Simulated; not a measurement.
H$_{11}$NO$_{4}$: molecular dynamics (part 1 of 5)

- system: H$_{11}$NO$_{4}$ (disordered cell, 16 atoms in the cell)
- method: DFT PBE, scalar-relativistic, plane waves, PAW, no spin polarisation

It belongs to a series of runs on one base structure; here: dynamics from the start. Figures and captions count atoms from 1; the log counts them from 0 in places.

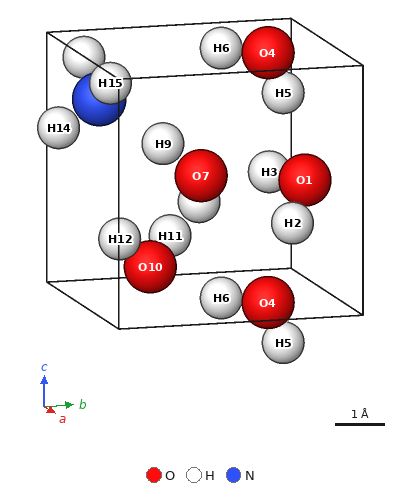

The input geometry (spheres-only view of the cell of the calculation, seen slightly off an axis; atoms are numbered from 1 in the order of the input).

**Input file**
```yaml
accuracy: low
crystal:
  lattice:
    - [5.23054, 0.0, 0.0]
    - [0.0, 5.23054, 0.0]
    - [0.0, 0.0, 5.23054]
  atoms:
    - { symbol: O, position: [0.65484282, 0.86379326, 0.48375003] }
    - { symbol: H, position: [0.73734412, 0.788503, 0.33091694] }
    - { symbol: H, position: [0.49270488, 0.76555621, 0.49187756] }
    - { symbol: O, position: [0.87502379, 0.64821411, 1.04692464] }
    - { symbol: H, position: [0.84345436, 0.71931516, 0.8767002] }
    - { symbol: H, position: [0.7687122, 0.48753755, 1.05408179] }
    - { symbol: O, position: [0.23470912, 0.56259139, 0.43905543] }
    - { symbol: H, position: [0.10375519, 0.59270664, 0.30850681] }
    - { symbol: H, position: [0.17307647, 0.42416169, 0.5632747] }
    - { symbol: O, position: [0.55012489, 0.26143096, 0.15011899] }
    - { symbol: H, position: [0.43453349, 0.37643522, 0.246879] }
    - { symbol: H, position: [0.58808486, 0.12495994, 0.2765693] }
    - { symbol: "N", position: [0.15666702, 0.16821186, 0.7528805] }
    - { symbol: H, position: [0.14840936, 0.00409019, 0.64547426] }
    - { symbol: H, position: [0.3299309, 0.16308263, 0.84886757] }
    - { symbol: H, position: [0.02307232, 0.1449456, 0.89645368] }
basis:
  ecutwfc: 420.0
kpoints:
  mp_grid: { grid: [1, 1, 1] }
hamiltonian:
  xc: pbe
scf:
  occupations: { method: fermi_dirac, width: 0.05 }
  lower_state_search: "off"
md:
  timestep: 0.75
  n_steps: 300
  ensemble: nvt_langevin
  temperature: 500.0
  initial_velocities: maxwell_boltzmann
  seed: 905880
  friction: 0.02
```

Run on 1 thread of AMD EPYC (Zen 5), 16 GiB of memory available, shared host.

Run as:
```bash
dft run input.yaml --threads 1 --pin off --max-ram 3072MiB --backend cpu --events-out ev --progress --plain --runs-dir out
```

**Output**
```
Warning: md: disabling space-group detection — thermal motion breaks the input geometry's symmetry, so no spatial operation reduces the k-mesh or symmetrises the density; time reversal is kept, so that k and −k are solved as one point where they differ and the mesh holds both, and exact exchange and, on two spinor components, a DFT+U term hold to it where the run has them: on two components no moment then forms, and a state that bears one, which a typed moment (crystal.atoms[].spin; refused beside efield: under a hybrid functional) reaches, can lie lower, under hf by electronvolts; crystal.symmetry.detect: false (a key that needs symmetry detection or time reversal refuses this as the deck is read) with time_reversal: false beside it drops time reversal too
Engine: dft, x86_64-unknown-linux-gnu
Pseudopotentials: kind: paw
Pseudopotential: O, paw, valence charge 6, recommended cutoff 420 eV (normal), O.paw
Pseudopotential: H, paw, valence charge 1, recommended cutoff 420 eV (normal), H.paw
Pseudopotential: N, paw, valence charge 5, recommended cutoff 420 eV (normal), N.paw
Functional definition: PBE
  parameter kappa = 0.804
  parameter beta = 0.06672455060314922
  exchange = pbe_x(kappa = kappa, mu = beta*pi^2/3)
  correlation = pbe_c(beta = beta)
Crystal: 16 atoms, lattice volume = 143.100 Å³
Basis set: ecut = 420 eV, 2801 PW (Γ), exchange–correlation on 72×72×72 points (8 copies of the dense FFT grid, shifted against one another)
Bands: 36, of which v1, the nominal top of the filled ones, is band 20 counted from 1 (19 counted from 0)
Symmetry: 1 space group operations
k-points: 1
Non-local potential: O, projectors of the file, l = 0: 2, l = 1: 2, l = 2: 1
Non-local potential: H, projectors of the file, l = 0: 2, l = 1: 1
Non-local potential: N, projectors of the file, l = 0: 2, l = 1: 2, l = 2: 1
PAW form: soft (Blöchl's): semilocal exchange-correlation on the pseudo side does not see the compensation charge
PAW one-centre angular grid: O, 110 points (default); XC on 64 Gauss nodes
PAW one-centre angular grid: H, 110 points (default); XC on 64 Gauss nodes
PAW one-centre angular grid: N, 110 points (default); XC on 64 Gauss nodes
Initial density: superposition of atomic densities (neutral atoms: chi_scale 0, normalization atom), corrected by the library's trained network
Initial wavefunctions: pseudopotential atomic-orbital guess
Functional: x = pbe(κ = 0.804, μ = 0.2195149727645171), c = pbe(β = 0.06672455060314922)
SCF iter   1: F=—  HF=-2831.555934 eV  |F-HF|=—  |Δ(HF+E_count)|=         —  Δρ=3.89e-3  dr2=2.42e-2  ethr=1.77e-3  ⟨swp⟩=6.0  Hψ=177  notcnv=0  defer=2
preconditioner: auto → Resta (q_TF=auto, 2.206 Å⁻¹)  ε∞=2.2  [insulator: Δε(μ)=4.839 eV  Ē_g=17.949 eV  σ=0.050 eV  W_gap=1.00  n_scr=26 (ndim 8)  ℏωp=19.6 eV  f_vac=0.225  D(μ)=0.00/eV (n_scr^D=0)  ε∞_Penn≈2.2]
SCF iter   2: F=—  HF=-2831.544938 eV  |F-HF|=—  |Δ(HF+E_count)|=   1.10e-2  Δρ=1.89e-3  dr2=4.06e-3  ethr=6.06e-5  ⟨swp⟩=2.0  Hψ=62  notcnv=0  defer=9
SCF iter   3: F=—  HF=-2831.542401 eV  |F-HF|=—  |Δ(HF+E_count)|=   2.54e-3  Δρ=6.71e-4  dr2=9.21e-4  ethr=1.01e-5  ⟨swp⟩=2.0  Hψ=42  notcnv=0  defer=9
SCF iter   4: F=—  HF=-2831.542010 eV  |F-HF|=—  |Δ(HF+E_count)|=   3.91e-4  Δρ=2.43e-4  dr2=7.89e-5  ethr=2.30e-6  ⟨swp⟩=2.0  Hψ=44  notcnv=0  defer=9
SCF iter   5: F=—  HF=-2831.542101 eV  |F-HF|=—  |Δ(HF+E_count)|=   9.07e-5  Δρ=1.10e-4  dr2=1.37e-5  ethr=1.97e-7  ⟨swp⟩=2.0  Hψ=45  notcnv=0  defer=9
SCF iter   6: F=—  HF=-2831.542095 eV  |F-HF|=—  |Δ(HF+E_count)|=   5.69e-6  Δρ=2.07e-5  dr2=4.04e-7  ethr=3.42e-8  ⟨swp⟩=2.0  Hψ=43  notcnv=0  defer=9
SCF iter   7: F=—  HF=-2831.542095 eV  |F-HF|=—  |Δ(HF+E_count)|=   2.43e-7  Δρ=6.22e-6  dr2=4.15e-8  ethr=1.01e-9  ⟨swp⟩=2.0  Hψ=47  notcnv=0  defer=9
SCF iter   8: F=-2831.542095 eV  HF=-2831.542095 eV  |F-HF|=7.39e-9  |Δ(HF+E_count)|=   8.41e-9  Δρ=3.12e-6  dr2=1.00e-8  ethr=4.00e-11  ⟨swp⟩=5.0  Hψ=109  notcnv=0
SCF 1 converged in 8 iterations: F = -2831.542095 eV  dr2 = 1.00e-8
  greatest PAW one-centre occupation: 0.865 electrons in one spin orbital (limit 2), on the O atom at site 0 (counted from 0), in its partial waves of l = 0
md step     0: t =     0.00 fs  T =   468.8 K  F+E_penalty+E_count = -2831.54209501 eV  E_kin = 0.969450 eV  (8 SCF iters)
Initial density: handed on by an earlier stage of this run
Initial wavefunctions: those handed on with the density
iter 1 solved again at ethr=4.74e-5 eV; its pass at ethr=3.10e-3 eV (dr2=1.90e-2 eV) is discarded
SCF iter   1: F=—  HF=-2831.478341 eV  |F-HF|=—  |Δ(HF+E_count)|=         —  Δρ=5.23e-3  dr2=1.85e-2  ethr=4.74e-5  ⟨swp⟩=3.0  Hψ=184  notcnv=0
preconditioner: auto → Resta (q_TF=auto, 2.206 Å⁻¹)  ε∞=2.2  [insulator: Δε(μ)=4.661 eV  Ē_g=17.942 eV  σ=0.050 eV  W_gap=1.00  n_scr=26 (ndim 8)  ℏωp=19.6 eV  f_vac=0.234  D(μ)=0.00/eV (n_scr^D=0)  ε∞_Penn≈2.2]
SCF iter   2: F=—  HF=-2831.475417 eV  |F-HF|=—  |Δ(HF+E_count)|=   2.92e-3  Δρ=2.23e-3  dr2=2.61e-3  ethr=4.63e-5  ⟨swp⟩=2.0  Hψ=68  notcnv=0
SCF iter   3: F=—  HF=-2831.475436 eV  |F-HF|=—  |Δ(HF+E_count)|=   1.89e-5  Δρ=9.30e-4  dr2=5.07e-4  ethr=6.53e-6  ⟨swp⟩=2.0  Hψ=47  notcnv=0
SCF iter   4: F=—  HF=-2831.475505 eV  |F-HF|=—  |Δ(HF+E_count)|=   6.93e-5  Δρ=1.50e-4  dr2=2.88e-5  ethr=1.27e-6  ⟨swp⟩=3.0  Hψ=57  notcnv=0
SCF iter   5: F=—  HF=-2831.475636 eV  |F-HF|=—  |Δ(HF+E_count)|=   1.31e-4  Δρ=8.18e-5  dr2=8.30e-6  ethr=7.20e-8  ⟨swp⟩=2.0  Hψ=52  notcnv=0
SCF iter   6: F=—  HF=-2831.475633 eV  |F-HF|=—  |Δ(HF+E_count)|=   2.82e-6  Δρ=1.70e-5  dr2=3.48e-7  ethr=2.08e-8  ⟨swp⟩=2.0  Hψ=47  notcnv=0
SCF iter   7: F=—  HF=-2831.475633 eV  |F-HF|=—  |Δ(HF+E_count)|=   6.10e-8  Δρ=8.78e-6  dr2=7.50e-8  ethr=8.69e-10  ⟨swp⟩=2.0  Hψ=53  notcnv=0
SCF iter   8: F=-2831.475633 eV  HF=-2831.475633 eV  |F-HF|=2.45e-9  |Δ(HF+E_count)|=   2.26e-8  Δρ=1.69e-6  dr2=2.90e-9  ethr=4.00e-11  ⟨swp⟩=4.0  Hψ=135  notcnv=0
SCF 2 converged in 8 iterations: F = -2831.475633 eV  dr2 = 2.90e-9
md step     1: t =     0.75 fs  T =   405.5 K  F+E_penalty+E_count = -2831.47563292 eV  E_kin = 0.838592 eV  (8 SCF iters)
[... from here on the SCF iterations and repeated set-up lines of each step are left out, up to the last step ...]
md step     2: t =     1.50 fs  T =   354.9 K  F+E_penalty+E_count = -2831.35031901 eV  E_kin = 0.733910 eV  (8 SCF iters)
md step     3: t =     2.25 fs  T =   312.7 K  F+E_penalty+E_count = -2831.24336717 eV  E_kin = 0.646634 eV  (7 SCF iters)
md step     4: t =     3.00 fs  T =   278.7 K  F+E_penalty+E_count = -2831.21514073 eV  E_kin = 0.576321 eV  (7 SCF iters)
md step     5: t =     3.75 fs  T =   303.5 K  F+E_penalty+E_count = -2831.24305537 eV  E_kin = 0.627744 eV  (7 SCF iters)
md step     6: t =     4.50 fs  T =   356.9 K  F+E_penalty+E_count = -2831.27342759 eV  E_kin = 0.738185 eV  (6 SCF iters)
md step     7: t =     5.25 fs  T =   393.9 K  F+E_penalty+E_count = -2831.24793576 eV  E_kin = 0.814729 eV  (7 SCF iters)
md step     8: t =     6.00 fs  T =   343.6 K  F+E_penalty+E_count = -2831.15801062 eV  E_kin = 0.710701 eV  (6 SCF iters)
md step     9: t =     6.75 fs  T =   321.5 K  F+E_penalty+E_count = -2831.04911450 eV  E_kin = 0.664850 eV  (7 SCF iters)
md step    10: t =     7.50 fs  T =   292.3 K  F+E_penalty+E_count = -2830.99131988 eV  E_kin = 0.604524 eV  (8 SCF iters)
md step    11: t =     8.25 fs  T =   327.2 K  F+E_penalty+E_count = -2831.04501666 eV  E_kin = 0.676702 eV  (7 SCF iters)
md step    12: t =     9.00 fs  T =   366.6 K  F+E_penalty+E_count = -2831.16031851 eV  E_kin = 0.758129 eV  (7 SCF iters)
md step    13: t =     9.75 fs  T =   392.7 K  F+E_penalty+E_count = -2831.22295451 eV  E_kin = 0.812226 eV  (7 SCF iters)
md step    14: t =    10.50 fs  T =   373.1 K  F+E_penalty+E_count = -2831.18147760 eV  E_kin = 0.771728 eV  (6 SCF iters)
md step    15: t =    11.25 fs  T =   354.5 K  F+E_penalty+E_count = -2831.05627910 eV  E_kin = 0.733163 eV  (6 SCF iters)
md step    16: t =    12.00 fs  T =   302.3 K  F+E_penalty+E_count = -2830.94435245 eV  E_kin = 0.625260 eV  (7 SCF iters)
md step    17: t =    12.75 fs  T =   287.5 K  F+E_penalty+E_count = -2830.92803637 eV  E_kin = 0.594694 eV  (7 SCF iters)
md step    18: t =    13.50 fs  T =   275.8 K  F+E_penalty+E_count = -2830.98148850 eV  E_kin = 0.570477 eV  (6 SCF iters)
md step    19: t =    14.25 fs  T =   378.7 K  F+E_penalty+E_count = -2831.06326735 eV  E_kin = 0.783233 eV  (6 SCF iters)
md step    20: t =    15.00 fs  T =   374.6 K  F+E_penalty+E_count = -2831.09251111 eV  E_kin = 0.774788 eV  (8 SCF iters)
md step    21: t =    15.75 fs  T =   311.8 K  F+E_penalty+E_count = -2831.02449833 eV  E_kin = 0.644837 eV  (6 SCF iters)
md step    22: t =    16.50 fs  T =   256.4 K  F+E_penalty+E_count = -2830.89261434 eV  E_kin = 0.530291 eV  (6 SCF iters)
md step    23: t =    17.25 fs  T =   207.0 K  F+E_penalty+E_count = -2830.79610306 eV  E_kin = 0.428208 eV  (7 SCF iters)
md step    24: t =    18.00 fs  T =   220.6 K  F+E_penalty+E_count = -2830.81880752 eV  E_kin = 0.456315 eV  (7 SCF iters)
md step    25: t =    18.75 fs  T =   270.4 K  F+E_penalty+E_count = -2830.92191851 eV  E_kin = 0.559270 eV  (7 SCF iters)
md step    26: t =    19.50 fs  T =   318.5 K  F+E_penalty+E_count = -2831.01589862 eV  E_kin = 0.658634 eV  (7 SCF iters)
md step    27: t =    20.25 fs  T =   338.6 K  F+E_penalty+E_count = -2831.05824149 eV  E_kin = 0.700352 eV  (6 SCF iters)
md step    28: t =    21.00 fs  T =   346.2 K  F+E_penalty+E_count = -2831.04375710 eV  E_kin = 0.715918 eV  (6 SCF iters)
md step    29: t =    21.75 fs  T =   325.1 K  F+E_penalty+E_count = -2830.99812210 eV  E_kin = 0.672289 eV  (7 SCF iters)
md step    30: t =    22.50 fs  T =   310.8 K  F+E_penalty+E_count = -2830.97337841 eV  E_kin = 0.642817 eV  (7 SCF iters)
md step    31: t =    23.25 fs  T =   327.4 K  F+E_penalty+E_count = -2830.99377594 eV  E_kin = 0.677192 eV  (6 SCF iters)
md step    32: t =    24.00 fs  T =   369.6 K  F+E_penalty+E_count = -2831.02827457 eV  E_kin = 0.764296 eV  (6 SCF iters)
md step    33: t =    24.75 fs  T =   356.0 K  F+E_penalty+E_count = -2831.03417491 eV  E_kin = 0.736336 eV  (7 SCF iters)
md step    34: t =    25.50 fs  T =   343.5 K  F+E_penalty+E_count = -2830.98784658 eV  E_kin = 0.710396 eV  (7 SCF iters)
md step    35: t =    26.25 fs  T =   290.9 K  F+E_penalty+E_count = -2830.89232892 eV  E_kin = 0.601662 eV  (6 SCF iters)
md step    36: t =    27.00 fs  T =   263.6 K  F+E_penalty+E_count = -2830.79425450 eV  E_kin = 0.545163 eV  (7 SCF iters)
md step    37: t =    27.75 fs  T =   234.2 K  F+E_penalty+E_count = -2830.75764730 eV  E_kin = 0.484393 eV  (6 SCF iters)
md step    38: t =    28.50 fs  T =   259.2 K  F+E_penalty+E_count = -2830.77990921 eV  E_kin = 0.535971 eV  (7 SCF iters)
md step    39: t =    29.25 fs  T =   291.6 K  F+E_penalty+E_count = -2830.80798920 eV  E_kin = 0.602974 eV  (7 SCF iters)
md step    40: t =    30.00 fs  T =   312.2 K  F+E_penalty+E_count = -2830.81765094 eV  E_kin = 0.645609 eV  (8 SCF iters)
md step    41: t =    30.75 fs  T =   334.8 K  F+E_penalty+E_count = -2830.81267571 eV  E_kin = 0.692417 eV  (7 SCF iters)
md step    42: t =    31.50 fs  T =   344.3 K  F+E_penalty+E_count = -2830.79369266 eV  E_kin = 0.711992 eV  (6 SCF iters)
md step    43: t =    32.25 fs  T =   334.7 K  F+E_penalty+E_count = -2830.79130853 eV  E_kin = 0.692237 eV  (7 SCF iters)
md step    44: t =    33.00 fs  T =   359.8 K  F+E_penalty+E_count = -2830.82633493 eV  E_kin = 0.744110 eV  (7 SCF iters)
md step    45: t =    33.75 fs  T =   399.3 K  F+E_penalty+E_count = -2830.86477804 eV  E_kin = 0.825919 eV  (7 SCF iters)
md step    46: t =    34.50 fs  T =   406.0 K  F+E_penalty+E_count = -2830.87940246 eV  E_kin = 0.839755 eV  (6 SCF iters)
md step    47: t =    35.25 fs  T =   431.8 K  F+E_penalty+E_count = -2830.87212593 eV  E_kin = 0.893103 eV  (7 SCF iters)
md step    48: t =    36.00 fs  T =   434.4 K  F+E_penalty+E_count = -2830.82928236 eV  E_kin = 0.898415 eV  (7 SCF iters)
md step    49: t =    36.75 fs  T =   368.9 K  F+E_penalty+E_count = -2830.74854108 eV  E_kin = 0.762973 eV  (7 SCF iters)
md step    50: t =    37.50 fs  T =   343.7 K  F+E_penalty+E_count = -2830.69613831 eV  E_kin = 0.710806 eV  (8 SCF iters)
md step    51: t =    38.25 fs  T =   317.4 K  F+E_penalty+E_count = -2830.71597733 eV  E_kin = 0.656428 eV  (6 SCF iters)
md step    52: t =    39.00 fs  T =   356.1 K  F+E_penalty+E_count = -2830.78480693 eV  E_kin = 0.736435 eV  (7 SCF iters)
md step    53: t =    39.75 fs  T =   413.1 K  F+E_penalty+E_count = -2830.82567321 eV  E_kin = 0.854392 eV  (6 SCF iters)
md step    54: t =    40.50 fs  T =   406.2 K  F+E_penalty+E_count = -2830.81019847 eV  E_kin = 0.840175 eV  (7 SCF iters)
md step    55: t =    41.25 fs  T =   399.5 K  F+E_penalty+E_count = -2830.76487596 eV  E_kin = 0.826254 eV  (7 SCF iters)
md step    56: t =    42.00 fs  T =   405.2 K  F+E_penalty+E_count = -2830.72462425 eV  E_kin = 0.838010 eV  (6 SCF iters)
md step    57: t =    42.75 fs  T =   418.7 K  F+E_penalty+E_count = -2830.73533784 eV  E_kin = 0.865911 eV  (6 SCF iters)
md step    58: t =    43.50 fs  T =   502.6 K  F+E_penalty+E_count = -2830.81121742 eV  E_kin = 1.039500 eV  (7 SCF iters)
md step    59: t =    44.25 fs  T =   564.8 K  F+E_penalty+E_count = -2830.90297687 eV  E_kin = 1.168026 eV  (7 SCF iters)
md step    60: t =    45.00 fs  T =   562.2 K  F+E_penalty+E_count = -2830.94667747 eV  E_kin = 1.162796 eV  (8 SCF iters)
md step    61: t =    45.75 fs  T =   528.0 K  F+E_penalty+E_count = -2830.91567713 eV  E_kin = 1.091953 eV  (6 SCF iters)
md step    62: t =    46.50 fs  T =   543.1 K  F+E_penalty+E_count = -2830.82570815 eV  E_kin = 1.123163 eV  (7 SCF iters)
md step    63: t =    47.25 fs  T =   506.9 K  F+E_penalty+E_count = -2830.72331597 eV  E_kin = 1.048417 eV  (7 SCF iters)
md step    64: t =    48.00 fs  T =   475.4 K  F+E_penalty+E_count = -2830.69189098 eV  E_kin = 0.983104 eV  (7 SCF iters)
md step    65: t =    48.75 fs  T =   533.6 K  F+E_penalty+E_count = -2830.80107784 eV  E_kin = 1.103669 eV  (7 SCF iters)
md step    66: t =    49.50 fs  T =   588.3 K  F+E_penalty+E_count = -2830.92592976 eV  E_kin = 1.216686 eV  (7 SCF iters)
md step    67: t =    50.25 fs  T =   567.4 K  F+E_penalty+E_count = -2830.91434036 eV  E_kin = 1.173371 eV  (7 SCF iters)
md step    68: t =    51.00 fs  T =   534.8 K  F+E_penalty+E_count = -2830.77446772 eV  E_kin = 1.106121 eV  (7 SCF iters)
md step    69: t =    51.75 fs  T =   463.1 K  F+E_penalty+E_count = -2830.60649226 eV  E_kin = 0.957751 eV  (6 SCF iters)
md step    70: t =    52.50 fs  T =   430.6 K  F+E_penalty+E_count = -2830.49776754 eV  E_kin = 0.890541 eV  (8 SCF iters)
md step    71: t =    53.25 fs  T =   435.6 K  F+E_penalty+E_count = -2830.47390475 eV  E_kin = 0.900976 eV  (6 SCF iters)
md step    72: t =    54.00 fs  T =   424.7 K  F+E_penalty+E_count = -2830.52923249 eV  E_kin = 0.878310 eV  (7 SCF iters)
md step    73: t =    54.75 fs  T =   462.6 K  F+E_penalty+E_count = -2830.60900061 eV  E_kin = 0.956756 eV  (7 SCF iters)
SCF 300 converged in 7 iterations: F = -2830.561812 eV  dr2 = 2.16e-9
md step   299: t =   224.25 fs  T =   459.0 K  F+E_penalty+E_count = -2830.56181177 eV  E_kin = 0.949205 eV  (7 SCF iters)
iter 1 solved again at ethr=3.91e-5 eV; its pass at ethr=3.10e-3 eV (dr2=1.57e-2 eV) is discarded
SCF iter   1: F=—  HF=-2830.615594 eV  |F-HF|=—  |Δ(HF+E_count)|=         —  Δρ=4.85e-3  dr2=1.41e-2  ethr=3.91e-5  ⟨swp⟩=4.0  Hψ=203  notcnv=0
preconditioner: auto → Resta (q_TF=auto, 2.206 Å⁻¹)  ε∞=2.2  [insulator: Δε(μ)=4.292 eV  Ē_g=17.862 eV  σ=0.050 eV  W_gap=1.00  n_scr=26 (ndim 8)  ℏωp=19.6 eV  f_vac=0.233  D(μ)=0.00/eV (n_scr^D=0)  ε∞_Penn≈2.2]
SCF iter   2: F=—  HF=-2830.613798 eV  |F-HF|=—  |Δ(HF+E_count)|=   1.80e-3  Δρ=2.21e-3  dr2=2.28e-3  ethr=3.53e-5  ⟨swp⟩=2.0  Hψ=51  notcnv=0
SCF iter   3: F=—  HF=-2830.613990 eV  |F-HF|=—  |Δ(HF+E_count)|=   1.92e-4  Δρ=8.04e-4  dr2=4.08e-4  ethr=5.69e-6  ⟨swp⟩=2.0  Hψ=47  notcnv=0
SCF iter   4: F=—  HF=-2830.614010 eV  |F-HF|=—  |Δ(HF+E_count)|=   1.96e-5  Δρ=1.32e-4  dr2=2.04e-5  ethr=1.02e-6  ⟨swp⟩=2.0  Hψ=51  notcnv=0
SCF iter   5: F=—  HF=-2830.614029 eV  |F-HF|=—  |Δ(HF+E_count)|=   1.98e-5  Δρ=6.08e-5  dr2=4.62e-6  ethr=5.11e-8  ⟨swp⟩=2.0  Hψ=52  notcnv=0
SCF iter   6: F=—  HF=-2830.614043 eV  |F-HF|=—  |Δ(HF+E_count)|=   1.39e-5  Δρ=1.61e-5  dr2=3.04e-7  ethr=1.15e-8  ⟨swp⟩=2.0  Hψ=52  notcnv=0
SCF iter   7: F=—  HF=-2830.614043 eV  |F-HF|=—  |Δ(HF+E_count)|=   9.08e-8  Δρ=5.40e-6  dr2=3.25e-8  ethr=7.60e-10  ⟨swp⟩=3.0  Hψ=63  notcnv=0
SCF iter   8: F=-2830.614043 eV  HF=-2830.614043 eV  |F-HF|=2.30e-9  |Δ(HF+E_count)|=   7.81e-9  Δρ=1.87e-6  dr2=3.52e-9  ethr=4.00e-11  ⟨swp⟩=5.0  Hψ=104  notcnv=0
SCF 301 converged in 8 iterations: F = -2830.614043 eV  dr2 = 3.52e-9
md step   300: t =   225.00 fs  T =   485.2 K  F+E_penalty+E_count = -2830.61404335 eV  E_kin = 1.003440 eV  (8 SCF iters)
```

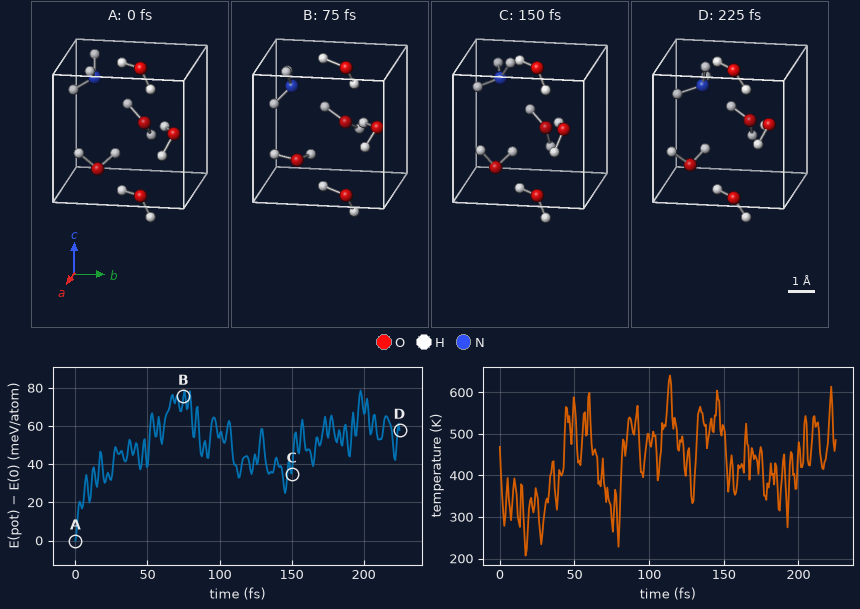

Frames of the molecular dynamics (ball-and-stick, simulation cell, seen slightly off an axis) above the curves, on which the letters mark them. The trajectory kept here has 301 frames over 225 fs. The temperature starts at 469 K, ranges from 207 to 641 K and averages 458 K over the second half. The potential energy ends 58.0 meV/atom above its first value. With the common drift removed, the root-mean-square displacement is 0.56 Å, and H16 has moved furthest (1.39 Å).

```
SCF converged after 8 iterations
Free energy (F): -2830.614043 eV
Harris-Foulkes:  -2830.614043 eV  (|F-HF|=2.30e-9)
Internal energy: -2830.614043 eV  (E = F + TS)
E sigma→0 (E₀):  -2830.614043 eV
Fermi energy:    0.384918 eV
--- Per-component energies (eV) ---
  E_band       = -362.227978
  E_kinetic    = 987.480006
  E_local      = -2867.965300  (includes V_loc(G=0)·N_el)
  E_nonlocal   = 257.671400
  E_hartree    = 1005.184035
  E_xc         = -450.950443
  E_vxc        = -576.177456  (∫ρ·V_xc dr)
  E_paw        = -769.223146  (= ΣΔE_a)
  E_vpaw       = -173.601984  (= ΣTr[D̂ρ^β])
  E_aug_tail   = -0.003262  (compensation charges beyond the density's cutoff)
  E_ewald      = -992.807333
  E_smearing   = -0.000000  (= −TS)
  E_closure    = -0.000000  (closes the sum)
  Σ components = -2830.614043   (vs F -2830.614043, Δ=0.00e0)
```

Cost: the PBE dynamics run behind this (16 atoms in its input) needed 80 s of wall time on one thread of AMD EPYC 9R45 (Zen 5). The machine was shared with other jobs. The program was a development build.
